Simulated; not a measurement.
Single-point calculation, with input and output: Ni

Ni (2 atoms in the cell), computed with DFT, PBE, all-electron LAPW, scalar-relativistic.

The run did not end well. It belongs to a series of runs on one base structure; here: volume scaled by 0.55, LAPW. Figures and captions count atoms from 1; the log counts them from 0 in places.

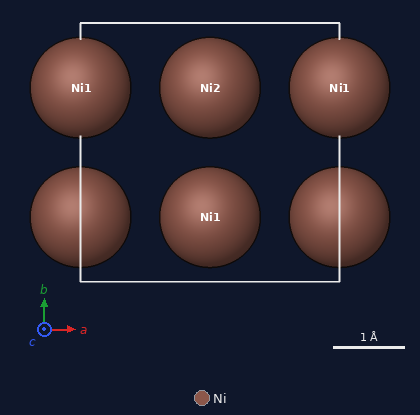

**Figure 1.** The input geometry (spheres-only view of the cell 2 times as large as that of the calculation, set on its symmetry axes, along the c axis; atoms are numbered from 1 in the order of the input).

### Outcome

| quantity | value |
| --- | --- |
| outcome | stopped at the time limit |
| space group (tolerance 0.01 Å) | I4₁/amd (141) |
| hardware | 1 thread of Arm Neoverse V2, 24 GiB of memory available, shared host |
| wall time | 3 min |
| peak memory | 2.2 GiB |

### What went wrong

The run was cut off by its time limit, so the output is incomplete.

### Input file
```yaml
crystal:
  lattice:
    - [-1.8283773226, 1.8283773226, 0.9892524395]
    - [1.8283773226, -1.8283773226, 0.9892524395]
    - [1.8283773226, 1.8283773226, -0.9892524395]
  atoms:
    - { symbol: Ni, position: [-0.375, -0.125, -0.25], spin: 1.0 }
    - { symbol: Ni, position: [0.375, 0.125, 0.25], spin: 1.0 }
magnetization:
  spin_polarized: true
kpoints:
  mp_grid: { grid: [20, 20, 20] }
scf:
  occupations: { method: fermi_dirac, width: 0.1 }
hamiltonian:
  xc: pbe
  pseudopotentials: { kind: all_electron, lapw: { basis_error: 0.001 } }
output:
  forces: true
  stress: true
  eigenvalues: true
  populations: true
```

Run as:
```bash
dft run input.yaml --threads 1 --pin off --max-ram 3072MiB --backend cpu --events-out ev --progress --plain --runs-dir out
```

### The program's output
```
Ni: projections on atomic orbitals take those of the free atom 1s2 2s2 2p6 3s2 3p6 3d8 4s2, of charge +0.00 (hamiltonian.pseudopotentials.projection_atoms)
LAPW: plane waves up to 12.327 Å⁻¹, error target 1.0e-3 eV per atom; small_component_spin mean_spin; Ni in spheres of 0.947 Å, 18 of its electrons in bands, Dirac shells [] (how accurate: hamiltonian.pseudopotentials.lapw.basis_error, Limitations)
Engine: dft, aarch64-unknown-linux-gnu
Pseudopotentials: kind: all_electron
Pseudopotential: Ni, LAPW, valence charge 18, lapw/all_electron/scalar/gaussian/Ni, Koelling and Harmon's equation, gaussian nucleus
Functional definition: PBE
  parameter kappa = 0.804
  parameter beta = 0.06672455060314922
  exchange = pbe_x(kappa = kappa, mu = beta*pi^2/3)
  correlation = pbe_c(beta = beta)
Crystal: 2 atoms, lattice volume = 13.228 Å³
Basis set: ecut = 578.9840426909052 eV, 419 PW (Γ), FFT grids on a1+a2, a2, a3, exchange–correlation at level 2
Bands: 23, of which v1, the nominal top of the filled ones, is band 18 counted from 1 (17 counted from 0)
Symmetry: 16 space group operations
Space group: I41/amd (ITA 141), of the structure as read, at distance tolerance 2.4e-5 Å
Magnetic group: BNS 141.551 (UNI 1211), of the structure as read, at distance tolerance 2.4e-5 Å
k-points: 641 of 8000
Non-local potential: Ni, projectors of the file, none
Initial density: superposition of atomic densities (chi_scale 0.1, normalization cell)
Starting moments: Σ|m| = 2 μB on 2 of 2 sites
Initial wavefunctions: plane waves of lowest kinetic energy (no species holds an atomic orbital)
Functional: x = pbe(κ = 0.804, μ = 0.2195149727645171), c = pbe(β = 0.06672455060314922)
iter 1 solved again at ethr=8.59e-5 eV; its pass at ethr=1.00e-1 eV (dr2=3.09e-2 eV) is discarded
SCF iter   1: F=—  HF=-82757.503335 eV  |F-HF|=—  |Δ(HF+E_count)|=         —  Δρ=7.92e-2 (↑7.24e-2 ↓7.92e-2)  dr2=3.05e-2  dr2_m=6.84e-1  M=0.380 μB ∫|m|=0.386 μB  β_m=0.30  ethr=8.59e-5  ⟨swp⟩=3.0  Hψ=220315  notcnv=0
Mixer restart at iter 1: flushing history
preconditioner: auto → none  [metal: Δε(μ)=0.001 eV  Ē_g=15.348 eV  σ=0.100 eV  W_gap=0.00  n_scr=4 (ndim 8)  ℏωp=45.7 eV  f_vac=0.000  D(μ)=1.79/eV (n_scr^D=20)  sad-step TF]
SCF iter   2: F=—  HF=-82757.494509 eV  |F-HF|=—  |Δ(HF+E_count)|=   8.83e-3  Δρ=6.07e-2 (↑5.57e-2 ↓6.07e-2)  dr2=1.85e-2  dr2_m=4.03e-1  M=0.277 μB ∫|m|=0.284 μB  β_m=0.62  ethr=8.46e-5  ⟨swp⟩=2.0  Hψ=82920  notcnv=0
iter 3 solved again at ethr=3.71e-6 eV; its pass at ethr=5.15e-5 eV (dr2=1.33e-3 eV) is discarded
SCF iter   3: F=—  HF=-82757.442403 eV  |F-HF|=—  |Δ(HF+E_count)|=   5.21e-2  Δρ=3.31e-3 (↑3.31e-3 ↓2.31e-3)  dr2=1.34e-3  dr2_m=5.01e-4  M=0.010 μB ∫|m|=0.021 μB  β_m=0.55  ethr=3.71e-6  ⟨swp⟩=2.0  Hψ=143212  notcnv=0
SCF iter   4: F=—  HF=-82757.440405 eV  |F-HF|=—  |Δ(HF+E_count)|=         —  Δρ=1.17e-3 (↑1.17e-3 ↓1.14e-3)  dr2=1.07e-4  dr2_m=7.48e-5  M=0.008 μB ∫|m|=0.015 μB  β_m=0.45  ethr=3.71e-6  ⟨swp⟩=3.0  Hψ=93089  notcnv=0
the basis was enlarged: its passes take 775.5 KiB over the memory plan, 2 of 2 planned eigensolver slots
SCF iter   5: F=—  HF=-82757.439953 eV  |F-HF|=—  |Δ(HF+E_count)|=   4.52e-4  Δρ=6.51e-4 (↑6.51e-4 ↓4.23e-4)  dr2=2.01e-5  dr2_m=1.71e-5  M=0.007 μB ∫|m|=0.012 μB  β_m=0.73  ethr=2.97e-7  ⟨swp⟩=2.8  Hψ=85264  notcnv=0
SCF iter   6: F=—  HF=-82757.439931 eV  |F-HF|=—  |Δ(HF+E_count)|=   2.19e-5  Δρ=1.51e-4 (↑1.51e-4 ↓8.30e-5)  dr2=6.95e-7  dr2_m=1.17e-6  M=0.002 μB ∫|m|=0.003 μB  β_m=0.81  ethr=5.58e-8  ⟨swp⟩=3.0  Hψ=94994  notcnv=0
SCF iter   7: F=—  HF=-82757.439934 eV  |F-HF|=—  |Δ(HF+E_count)|=   2.89e-6  Δρ=1.91e-5 (↑1.91e-5 ↓1.50e-5)  dr2=2.99e-9  dr2_m=3.31e-8  M=0.000 μB ∫|m|=0.000 μB  β_m=0.83  ethr=1.93e-9  ⟨swp⟩=3.0  Hψ=95531  notcnv=0
```

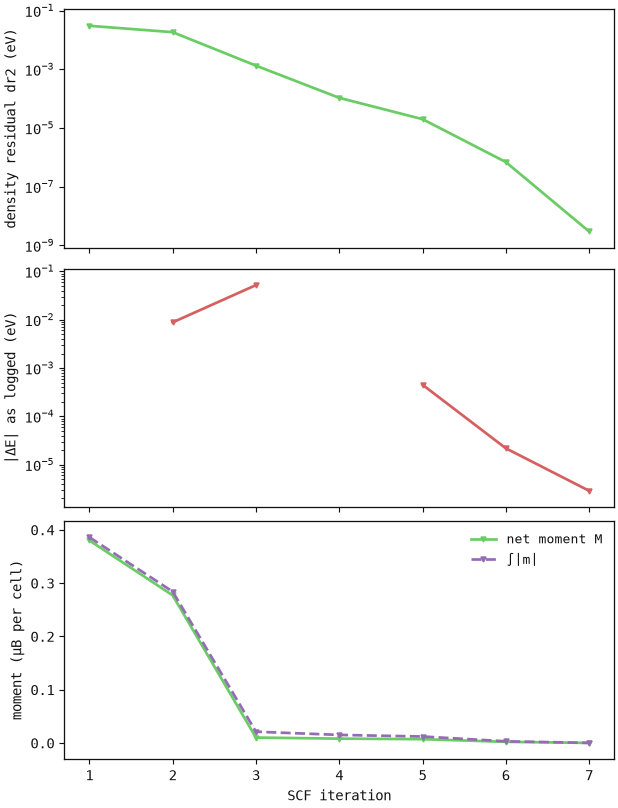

**Figure 2.** Convergence of the self-consistent field: density residual dr2, size of the energy change and magnetic moment against the SCF iteration. The run ended after 7 iterations. The net moment goes from 0.4 to 0.0 μB per cell, and ∫|m| falls to zero.

```
Error: SIGTERM received: cancelled by the caller after 7 completed SCF iterations
```
